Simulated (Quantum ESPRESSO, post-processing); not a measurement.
# Al2O3(0001), one Al layer on each face, stepped through the number of units, part 5 of 13

Aim: how the results for Al2O3(0001), one Al layer on each face change with the number of units.

Quantum ESPRESSO 7.5; plane-wave DFT, PBE, GBRV ultrasoft pseudopotentials.

So far. Step 2 (Variable-cell relaxation of the reference):  The last row is no step: it is a fresh SCF in the final cell with a new plane-wave basis, -2 meV from the row before. Step 4 (Relaxing the ions, 2 units): The relaxation lowers the energy by 457 meV an atom.

## Step 8: Electrostatic potential, 2 units

Contents of m0.f1.pot.in:

```
&inputpp
  prefix = 'm0.f1'
  outdir = './out'
  filplot = 'm0.f1.pot.dat'
  plot_num = 11
/
```

The run is started by

```
> OMP_NUM_THREADS=1 mpirun -n 8 pp.x -in m0.f1.pot.in > m0.f1.pot.out
```

Output:

```text
[banner, memory and clock lines left out]
Program POST-PROC v.7.5 starts
[citation notice left out]

[...]
./out/m0.f1.save/

[...]
negative rho (up, down):  9.529E-04 0.000E+00

     Adding external electric field

     Computed dipole along edir(3) :
        Dipole                0.0824 Ry au,          0.2094 Debye
        Dipole field          0.0004 Ry au,

        E field amplitude [Ha a.u.]:  1.9447E-03
        Potential amp.        0.1128 Ry
        Total length         36.1233 bohr

     Calling punch_plot, plot_num =  11

     Adding external electric field

     Computed dipole along edir(3) :
        Dipole                0.0824 Ry au,          0.2094 Debye
        Dipole field          0.0004 Ry au,

        E field amplitude [Ha a.u.]:  1.9447E-03
        Potential amp.        0.1128 Ry
        Total length         36.1233 bohr

     Writing data to file  m0.f1.pot.dat
     Message from routine chdens:
     namelist plot not found or invalid, exiting
```

Elapsed: 1.2 s, on 8 MPI ranks of Arm Neoverse N1, shared host; peak memory 0.12 GiB; 8.6 s of CPU time.

Read from the output:

| Item | Value |
| --- | --- |
| slope of the potential above | 0.1000 eV/Å |
| upper vacuum line continued to the top atoms, over the valence top | 5.514 eV |
| slope of the potential below | 0.09999 eV/Å |
| lower vacuum line continued to the bottom atoms, over the valence top | 5.628 eV |

The potential energy, planar mean oscillates, so the rows of the table below give means over windows of 2 Å about each position, cut where the curve ends. Its maxima inside the range that stand out by 2 % of the span (Å: eV): 6.5: 5.39, 9.4: -4.71, 10.5: -4.68, 19.2: 6.30. Its minima: 0.2: 4.79, 8.8: -11.4, 10.0: -7.10, 11.1: -11.3.

Electrostatic potential energy of an electron, with the sawtooth; zero at the highest filled level of the SCF mesh. Table of potential energy, planar mean by z; means over each step:

| z (Å) | potential energy, planar mean (eV) |
| --- | --- |
| 0 | 4.86 |
| 2 | 4.97 |
| 4 | 5.17 |
| 6 | 5.35 |
| 8 | -0.179 |
| 10 | -6.63 |
| 12 | 0.632 |
| 14 | 5.76 |
| 16 | 5.98 |
| 18 | 6.18 |

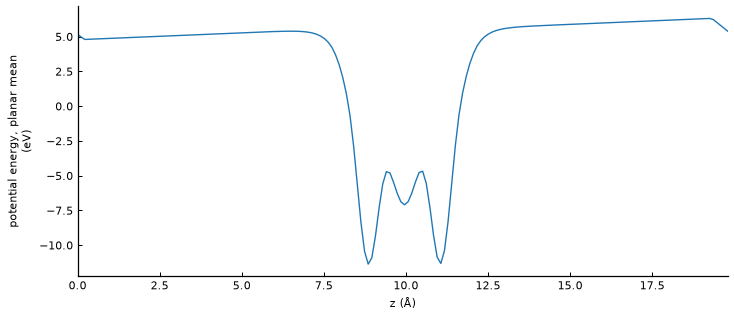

Potential energy, planar mean, plotted against z.

The slope in the vacuum is 0.100 eV/Å for an applied 0.10 V/Å, as it should be.

## Step 9: Response between 0 and 0.1 V/A, ions held, 2 units

The polarisability follows from the two dipoles.

Numbers from this step:

- change of slope in the vacuum: 0.10000 eV/Å
- polarisability a cell: 6.278 Å³
- sheet polarisability 4πα/A: 3.929 Å

The change of the potential energy, second field less first by z:

```
z (Å)  change of the potential energy, second field less first (eV)
    0                                                        -0.399
    1                                                        -0.698
    2                                                        -0.598
    3                                                        -0.498
    4                                                        -0.398
    5                                                        -0.299
    6                                                        -0.199
    7                                                        -0.105
    8                                                       -0.0412
    9                                                       -0.0217
   10                                                       0.00160
   11                                                        0.0228
   12                                                        0.0447
   13                                                         0.114
   14                                                         0.209
   15                                                         0.309
   16                                                         0.409
   17                                                         0.509
   18                                                         0.609
   19                                                         0.709
```

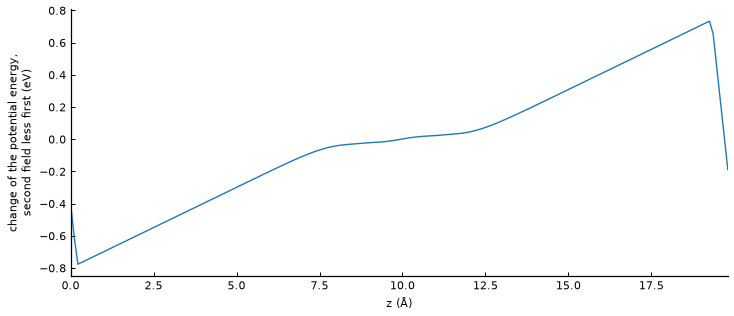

Change of the potential energy, second field less first, plotted against z.

## Step 10: Relaxing the ions, 2 units: field 0.1 V/Å

Now the ions may follow the field.

Contents of m0.r1.in:

```
&control
  prefix = 'm0.r1'
  outdir = './out'
  pseudo_dir = './pseudo'
  nstep = 90
  forc_conv_thr = 6e-05
  calculation = 'relax'
  tefield = .true.
  dipfield = .true.
  etot_conv_thr = 1e-07
/
&system
  ibrav = 0
  nat = 10
  ntyp = 2
  ecutwfc = 40
  ecutrho = 200
  occupations = 'fixed'
  edir = 3
  emaxpos = 0.97
  eopreg = 0.04
  eamp = 0.00194469
/
&electrons
  conv_thr = 1e-10
  mixing_beta = 0.4
  electron_maxstep = 120
/
&ions
/
ATOMIC_SPECIES
  Al  26.9815  al_pbe_v1.uspp.F.UPF
  O   15.9990  o_pbe_v1.2.uspp.F.UPF
CELL_PARAMETERS angstrom
  4.81477010500000 0.00000000000000 0.00000000000000
  -2.40738505250000 4.16971322504447 0.00000000000000
  0.00000000000000 0.00000000000000 19.91212100075239
ATOMIC_POSITIONS crystal
  Al  0.333333333300 0.666666666700 0.430008481000
  O   0.333334447600 0.316247847700 0.445458084500
  O   0.683752152300 0.017086599700 0.445458084500
  O   0.982913400300 0.666665552400 0.445458084500
  Al  0.000000000000 0.000000000000 0.499998372200
  Al  0.666666666700 0.333333333300 0.500001627800
  O   0.333332219100 0.017085485600 0.554541915500
  O   -0.017085485600 0.316246733600 0.554541915500
  O   0.683753266400 0.666667780900 0.554541915500
  Al  0.333333333300 0.666666666700 0.569991519000
K_POINTS automatic
  6 6 1 0 0 0
```

The run is started by

```
> OMP_NUM_THREADS=1 mpirun -n 8 pw.x -nk 2 -in m0.r1.in > m0.r1.out
```

Output:

```text
[banner, memory and clock lines left out]
Program PWSCF v.7.5 starts
[citation notice left out]

[...]
bravais-lattice index     =            0
     lattice parameter (alat)  =       9.0986  a.u.
     unit-cell volume          =    2697.7138 (a.u.)^3
     number of atoms/cell      =           10
     number of atomic types    =            2
     number of electrons       =        48.00
     number of Kohn-Sham states=           24
     kinetic-energy cutoff     =      40.0000  Ry
     charge density cutoff     =     200.0000  Ry
     scf convergence threshold =      1.0E-10
     mixing beta               =       0.4000
     number of iterations used =            8  plain     mixing
     energy convergence thresh.=      1.0E-07
     force convergence thresh. =      6.0E-05
     Exchange-correlation= SLA  PW   PBE  PBE
                           (   1   4   3   4   0   0   0)
     nstep                     =           90

[...]
PseudoPot. # 1 for Al read from file:
     ./pseudo/al_pbe_v1.uspp.F.UPF
     Pseudo is Ultrasoft + core correction, Zval =  3.0
     Generated by new atomic code, or converted to UPF format
     Using radial grid of  893 points,  3 beta functions with:
                l(1) =   0
                l(2) =   1
                l(3) =   2
     Q(r) pseudized with  8 coefficients,  rinner =    0.900   0.900   0.900
                                                       0.900   0.900

     PseudoPot. # 2 for O  read from file:
     ./pseudo/o_pbe_v1.2.uspp.F.UPF
     Pseudo is Ultrasoft + core correction, Zval =  6.0
     Generated by new atomic code, or converted to UPF format
     Using radial grid of  737 points,  5 beta functions with:
                l(1) =   0
                l(2) =   0
                l(3) =   1
                l(4) =   1
                l(5) =   2
     Q(r) pseudized with  8 coefficients,  rinner =    0.900   0.900   0.900
                                                       0.900   0.900

     atomic species   valence    mass     pseudopotential
     Al                3.00    26.98150     Al( 1.00)
     O                 6.00    15.99900     O ( 1.00)

     No symmetry found

[...]
number of k points=    20
[...]
Dense  grid:   129007 G-vectors     FFT dimensions: (  45,  45, 180)

     Smooth grid:    92143 G-vectors     FFT dimensions: (  40,  40, 160)

     Initial potential from superposition of free atoms

     starting charge      47.9901, renormalised to      48.0000

     negative rho (up, down):  4.065E-04 0.000E+00

     Adding external electric field

     Computed dipole along edir(3) :
        Dipole                0.0000 Ry au,          0.0000 Debye
        Dipole field          0.0000 Ry au,

        E field amplitude [Ha a.u.]:  1.9447E-03
        Potential amp.        0.1405 Ry
        Total length         36.1233 bohr

     Starting wfcs are   40 randomized atomic wfcs

     per-process dynamical memory:    40.8 Mb

     Self-consistent Calculation

     iteration #  1     ecut=    40.00 Ry     beta= 0.40
     Davidson diagonalization with overlap
     ethr =  1.00E-02,  avg # of iterations =  2.0

     negative rho (up, down):  4.758E-04 0.000E+00

     Adding external electric field

     Computed dipole along edir(3) :
        Dipole                0.0515 Ry au,          0.1309 Debye
        Dipole field          0.0002 Ry au,

        E field amplitude [Ha a.u.]:  1.9447E-03
        Potential amp.        0.1232 Ry
        Total length         36.1233 bohr

     total energy              =    -220.98016921 Ry
     estimated scf accuracy    <       3.01439073 Ry

     iteration #  2     ecut=    40.00 Ry     beta= 0.40
[...]
negative rho (up, down):  5.878E-04 0.000E+00

[...]
Dipole                0.0737 Ry au,          0.1873 Debye
[...]
E field amplitude [Ha a.u.]:  1.9447E-03
[...]
total energy              =    -221.63013437 Ry
     estimated scf accuracy    <       0.12319067 Ry

     iteration #  3     ecut=    40.00 Ry     beta= 0.40
[...]
negative rho (up, down):  7.783E-04 0.000E+00

[...]
Dipole                0.0773 Ry au,          0.1965 Debye
[...]
E field amplitude [Ha a.u.]:  1.9447E-03
[...]
total energy              =    -221.62838522 Ry
     estimated scf accuracy    <       0.04632473 Ry

     iteration #  4     ecut=    40.00 Ry     beta= 0.40
[...]
negative rho (up, down):  9.608E-04 0.000E+00

[...]
Dipole                0.0823 Ry au,          0.2092 Debye
[...]
E field amplitude [Ha a.u.]:  1.9447E-03
[...]
total energy              =    -221.63541163 Ry
     estimated scf accuracy    <       0.01011637 Ry

     iteration #  5     ecut=    40.00 Ry     beta= 0.40
[...]
negative rho (up, down):  9.531E-04 0.000E+00

[...]
Dipole                0.0816 Ry au,          0.2073 Debye
[...]
E field amplitude [Ha a.u.]:  1.9447E-03
[...]
total energy              =    -221.63583073 Ry
     estimated scf accuracy    <       0.00081411 Ry

     iteration #  6     ecut=    40.00 Ry     beta= 0.40
[...]
negative rho (up, down):  9.410E-04 0.000E+00

[...]
Dipole                0.0822 Ry au,          0.2089 Debye
[...]
E field amplitude [Ha a.u.]:  1.9447E-03
[...]
total energy              =    -221.63607129 Ry
     estimated scf accuracy    <       0.00287102 Ry

[...]
iteration # 12     ecut=    40.00 Ry     beta= 0.40
[...]
negative rho (up, down):  9.517E-04 0.000E+00

[...]
Dipole                0.0825 Ry au,          0.2096 Debye
[...]
E field amplitude [Ha a.u.]:  1.9447E-03
[...]
E field amplitude [Ha a.u.]:  1.9447E-03
[...]
total energy              =    -221.63626977 Ry
     estimated scf accuracy    <          3.2E-10 Ry

     iteration # 15     ecut=    40.00 Ry     beta= 0.40
[...]
negative rho (up, down):  9.529E-04 0.000E+00

[...]
Dipole                0.0824 Ry au,          0.2096 Debye
[...]
E field amplitude [Ha a.u.]:  1.9447E-03
[...]
End of self-consistent calculation

          k = 0.0000 0.0000 0.0000 ( 11409 PWs)   bands (ev):

   -21.1572 -19.7312 -19.0832 -19.0832 -18.9455 -18.9455  -8.2801  -7.4343
    -7.4343  -7.2282  -6.5191  -6.4902  -6.4902  -6.2679  -5.5993  -4.3784
    -4.3784  -3.8318  -3.8107  -3.8107  -3.0626  -3.0626  -2.7956  -2.7956

          k = 0.0000 0.1925 0.0000 ( 11506 PWs)   bands (ev):

   -21.0405 -19.6568 -19.2743 -19.1981 -18.9325 -18.9119  -8.2878  -7.8540
    -7.6440  -6.7955  -6.7424  -6.5191  -5.8746  -5.7867  -5.0689  -4.6451
    -4.5140  -4.2981  -3.8081  -3.4538  -3.3758  -3.2068  -3.0041  -2.7995

[...]
highest occupied level (ev):    -2.7956

!    total energy              =    -221.63626977 Ry
     estimated scf accuracy    <          3.4E-11 Ry

     The total energy is the sum of the following terms:
     one-electron contribution =   -1675.87872216 Ry
     hartree contribution      =     855.30482725 Ry
     xc contribution           =     -62.15383802 Ry
     ewald contribution        =     661.09175217 Ry
     electric field correction =      -0.00028901 Ry

     convergence has been achieved in  15 iterations

     negative rho (up, down):  9.529E-04 0.000E+00

     Forces acting on atoms (cartesian axes, Ry/au):

     atom    1 type  1   force =     0.00000000   -0.00000000    0.00275843
     atom    2 type  2   force =    -0.00008711    0.00015220   -0.00179835
     atom    3 type  2   force =    -0.00008825   -0.00015154   -0.00179835
     atom    4 type  2   force =     0.00017536   -0.00000066   -0.00179835
     atom    5 type  1   force =     0.00000000   -0.00000000    0.00263040
     atom    6 type  1   force =    -0.00000000    0.00000000    0.00260910
     atom    7 type  2   force =    -0.00007502    0.00012861   -0.00179915
     atom    8 type  2   force =    -0.00007387   -0.00012927   -0.00179915
     atom    9 type  2   force =     0.00014888    0.00000066   -0.00179915
     atom   10 type  1   force =    -0.00000000    0.00000000    0.00279458

     Total force =     0.006980     Total SCF correction =     0.000018

     BFGS Geometry Optimization
     Energy error            =      4.9E-05 Ry
     Gradient error          =      2.8E-03 Ry/Bohr

     number of scf cycles    =   1
     number of bfgs steps    =   0

     energy             new  =    -221.6362697690 Ry

     new trust radius        =       0.0027945769 bohr
     new conv_thr            =            1.0E-10 Ry

ATOMIC_POSITIONS (crystal)
Al               0.3333333335        0.6666666666        0.4300817880
O                0.3333345316        0.3162671632        0.4454102922
O                0.6837328367        0.0170673680        0.4454102922
O                0.9829326318        0.6666654683        0.4454102923
Al               0.0000000000       -0.0000000000        0.5000682767
Al               0.6666666667        0.3333333334        0.5000709663
O                0.3333321351        0.0171018071        0.5544941019
O               -0.0171018070        0.3162303284        0.5544941019
O                0.6837696718        0.6666678649        0.5544941019
Al               0.3333333333        0.6666666668        0.5700657866

[...]
NEW-OLD atomic charge density approx. for the potential

     negative rho (up, down):  9.524E-04 0.000E+00

     Adding external electric field

     Computed dipole along edir(3) :
        Dipole                0.0825 Ry au,          0.2096 Debye
        Dipole field          0.0004 Ry au,

        E field amplitude [Ha a.u.]:  1.9447E-03
        Potential amp.        0.1127 Ry
        Total length         36.1233 bohr

     per-process dynamical memory:    73.1 Mb

[...]
!    total energy              =    -221.63629974 Ry
[...]
Total force =     0.002879     Total SCF correction =     0.000018
[...]
number of bfgs steps    =   1
[...]
energy             new  =    -221.6362997371 Ry
[...]
new trust radius        =       0.0026563428 bohr
[...]
!    total energy              =    -221.63631025 Ry
[...]
Total force =     0.002608     Total SCF correction =     0.000013
[...]
number of bfgs steps    =   2
[...]
energy             new  =    -221.6363102515 Ry
[...]
new trust radius        =       0.0029219771 bohr
[...]
!    total energy              =    -221.63631964 Ry
[...]
Total force =     0.002389     Total SCF correction =     0.000001
[...]
number of bfgs steps    =   3
[...]
energy             new  =    -221.6363196436 Ry
[...]
new trust radius        =       0.0043829657 bohr
[...]
!    total energy              =    -221.63632973 Ry
[...]
Total force =     0.001714     Total SCF correction =     0.000005
[...]
number of bfgs steps    =   4
[...]
energy             new  =    -221.6363297293 Ry
[...]
new trust radius        =       0.0043309471 bohr
[...]
!    total energy              =    -221.63633406 Ry
[...]
Total force =     0.000653     Total SCF correction =     0.000008
[...]
number of bfgs steps    =   5
[...]
energy             new  =    -221.6363340568 Ry
[...]
new trust radius        =       0.0003994059 bohr
[...]
!    total energy              =    -221.63633432 Ry
[...]
Total force =     0.000264     Total SCF correction =     0.000006
[...]
number of bfgs steps    =   6
[...]
energy             new  =    -221.6363343204 Ry
[...]
new trust radius        =       0.0001641280 bohr
[...]
Self-consistent Calculation

     iteration #  1     ecut=    40.00 Ry     beta= 0.40
     Davidson diagonalization with overlap
     ethr =  1.00E-06,  avg # of iterations =  1.0

     Threshold (ethr) on eigenvalues was too large:
     Diagonalizing with lowered threshold

     Davidson diagonalization with overlap
     ethr =  8.21E-11,  avg # of iterations =  4.0

     negative rho (up, down):  9.529E-04 0.000E+00

     Adding external electric field

     Computed dipole along edir(3) :
        Dipole                0.1155 Ry au,          0.2936 Debye
        Dipole field          0.0005 Ry au,

        E field amplitude [Ha a.u.]:  1.9447E-03
        Potential amp.        0.1016 Ry
        Total length         36.1233 bohr

     total energy              =    -221.63633436 Ry
     estimated scf accuracy    <       0.00000008 Ry

[...]
iteration #  5     ecut=    40.00 Ry     beta= 0.40
[...]
negative rho (up, down):  9.528E-04 0.000E+00

[...]
Dipole                0.1157 Ry au,          0.2940 Debye
[...]
E field amplitude [Ha a.u.]:  1.9447E-03
[...]
```

Elapsed: 4.2 min, on 8 MPI ranks; peak memory 0.8 GiB; 33 min of CPU time.

The steps of the relaxation:

```
step  energy less that of the first step (eV)  largest force (eV/Å)
   1                                   0.0000                0.0719
   2                                  -0.0004                0.0417
   3                                  -0.0006                0.0295
   4                                  -0.0007                0.0338
   5                                  -0.0008                0.0273
   6                                  -0.0009                0.0097
   7                                  -0.0009                0.0034
   8                                  -0.0009                0.0005
```

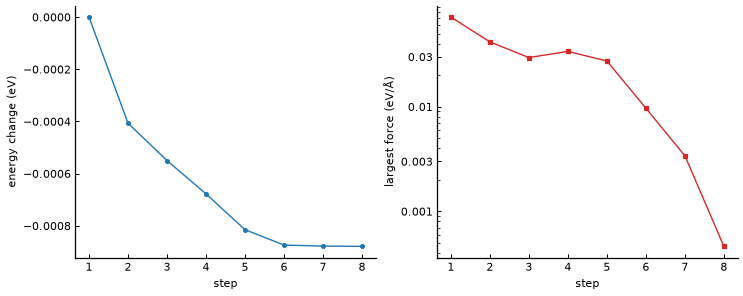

Energy and largest force along the relaxation.

The relaxed structure:

```xyz
10
Lattice="4.8148 0.0000 0.0000 -2.4074 4.1697 0.0000 0.0000 0.0000 19.9121" Properties=species:S:1:pos:R:3
Al    0.0000    2.7798    8.5715
O     0.8445    1.3171    8.8675
O     3.2519    0.0728    8.8675
O     3.1258    2.7798    8.8675
Al    0.0000    0.0000    9.9546
Al    2.4074    1.3899    9.9546
O     1.5647    0.0696   11.0396
O    -0.8427    1.3203   11.0396
O     1.6853    2.7798   11.0396
Al    0.0000    2.7798   11.3588
```

This step gave:

- free energy: -3015.5160 eV
- dipole along the normal: 0.06121 e·Å
- valence top, on the run's zero: -2.798 eV

(Continued in part 6 of 13.)

[Logs are printed without paths, hosts, clocks, repeated set-up lines and the standing remarks that a program may print on its own settings, such as how far it seeks lower states.]

[Hosts, paths, dates, database ids (printed as entryN), source tags and the programs' standing remarks are cut or masked in the printed files.]

[Maps of the electrostatic potential energy from the unnamed code leave out the sawtooth potential of an applied field or a dipole correction, so their vacuum need not be flat; planar profiles and work functions include it.]
